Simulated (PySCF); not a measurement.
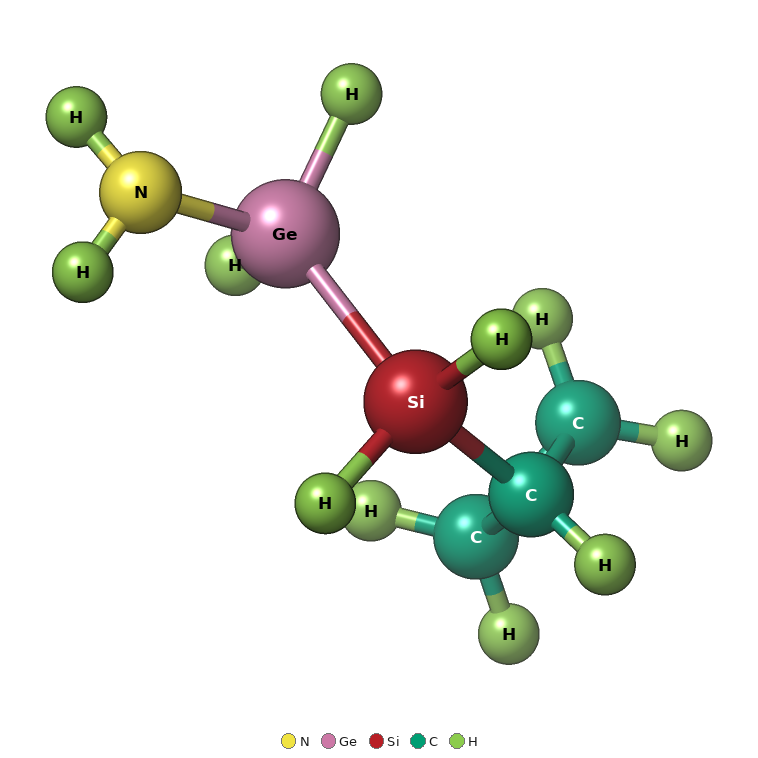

Computed geometry: GFN2-xTB optimisation. No frequency run is at hand to confirm it as a minimum. Level of theory: CAM-B3LYP/def2-SVPD, gas phase (PySCF 2.14.0). Excitations: vertical, linear response.

What is the lowest vertical singlet excitation?

Answer. 5.73 eV.

What is the HOMO–LUMO gap?

Answer. 9.10 eV.

Give the mean static polarisability at this level.

Answer. 99.2 bohr³.

What is the HOMO energy (Kohn–Sham orbital)?

Answer. −8.44 eV.

The geometry is semi-empirical. Around Ge, Si such bond lengths and angles can be off by a tenth of an ångström or more and by several degrees, and values that hang on the shape move with them.

Timing: the TDDFT CAM-B3LYP/def2-SVPD run behind this (17 atoms in its input) took 2.1 min (wall time) on one thread of Arm Neoverse N1, with a peak memory of 1.1 GiB. The host was shared, so the time is rough.
